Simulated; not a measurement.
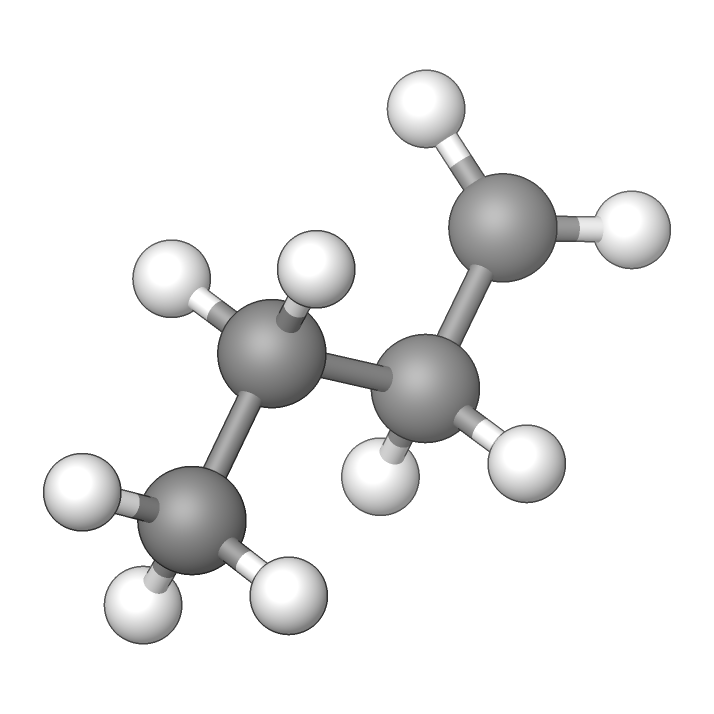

A ball-and-stick model of a molecule. Colours: carbon grey, hydrogen white.

State: neutral, doublet.

Describe the molecule.

Formula C₄H₉. As SMILES it reads `[CH2]CCC`. It has no ring. It is an open-shell species. Coordination: 1 C trigonal planar; 3 C tetrahedral.

More results for the same structure follow; atom numbers are the same in all pictures, views and colours differ. The geometry was computed by an optimisation with PBE0-D4/def2-TZVP.

### Vibrations

Harmonic vibrations computed with UKS PBE0-D4/def2-TZVP at a stationary point of the same level.

**List the wavenumbers.**

33 modes: 93, 133, 240, 260, 430, 483, 728, 829, 866, 963, 1058, 1073, 1112, 1171, 1244, 1308, 1320, 1392, 1406, 1454, 1460, 1484, 1490, 1498, 2946, 3023, 3038, 3043, 3074, 3113, 3121, 3158, 3261 cm⁻¹.

### Charges

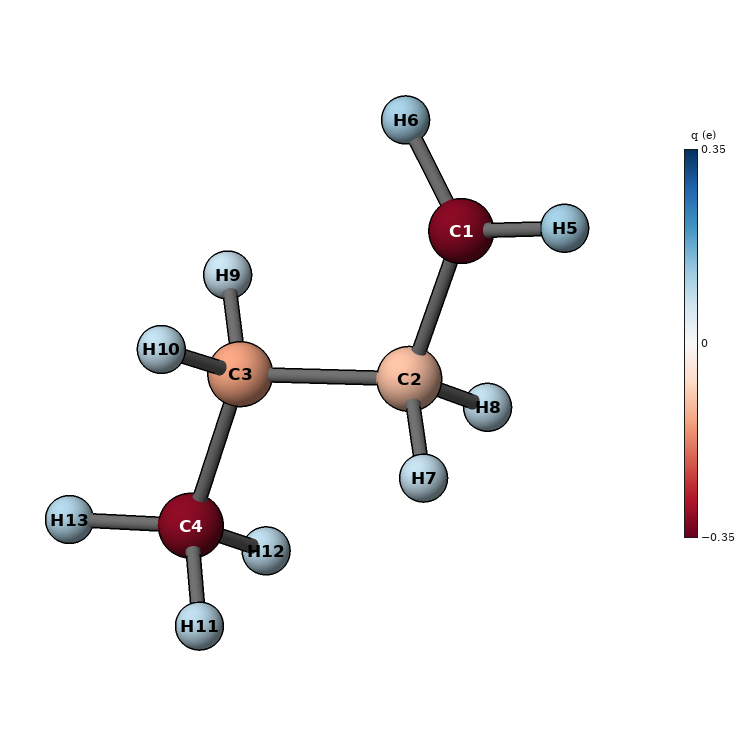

Atoms are coloured by their Mulliken charges. Properties computed with UKS ωB97M-V/def2-TZVPP.

**Which atom carries the highest charge (most positive or least negative)?**

H5, H6 (0.12 e).

**And the lowest?**

C1 (−0.32 e).

Give the Mulliken charges atom by atom.

| atom | value (e) |
| --- | --- |
| C1 | −0.32 |
| C2 | −0.11 |
| C3 | −0.14 |
| C4 | −0.31 |
| H5 | 0.12 |
| H6 | 0.12 |
| H7 | 0.09 |
| H8 | 0.09 |
| H9 | 0.08 |
| H10 | 0.09 |
| H11 | 0.09 |
| H12 | 0.09 |
| H13 | 0.10 |

### Levels of theory compared

Program: an electronic-structure code.

Compare dipole (D), HOMO energy (eV) at these levels: B3LYP-D4/def2-TZVPP; PBE-D4/def2-TZVPP; r2SCAN-D4/def2-TZVPP; ωB97M-V/def2-TZVPP.

```
               level  dipole (D)  HOMO energy (eV)
 B3LYP-D4/def2-TZVPP        0.30             −5.57
   PBE-D4/def2-TZVPP        0.34             −4.51
r2SCAN-D4/def2-TZVPP        0.29             −4.97
  ωB97M-V/def2-TZVPP        0.30             −7.96
```

Mulliken values depend strongly on the basis set and can even reverse the polarity of a bond.

Wall-clock times with 13 atoms in the input: PBE-D4/def2-TZVPP single point, 3.4 s; B3LYP-D4/def2-TZVPP single point, 5.5 s; r2SCAN-D4/def2-TZVPP single point, 6.5 s; wB97M-V/def2-TZVPP single point, 14 s; PBE0-D4/def2-TZVP relaxation, 19 s; PBE0-D4/def2-TZVP vibrational analysis, 2.7 min. They ran on 4 threads of Arm Neoverse V1. Launch command: `dft run in.yaml --threads 4 --pin off --events-out ev --progress --plain --max-ram 10444MiB`. This isn't a like-for-like benchmark. The hosts were shared with other jobs. The program was a development build.
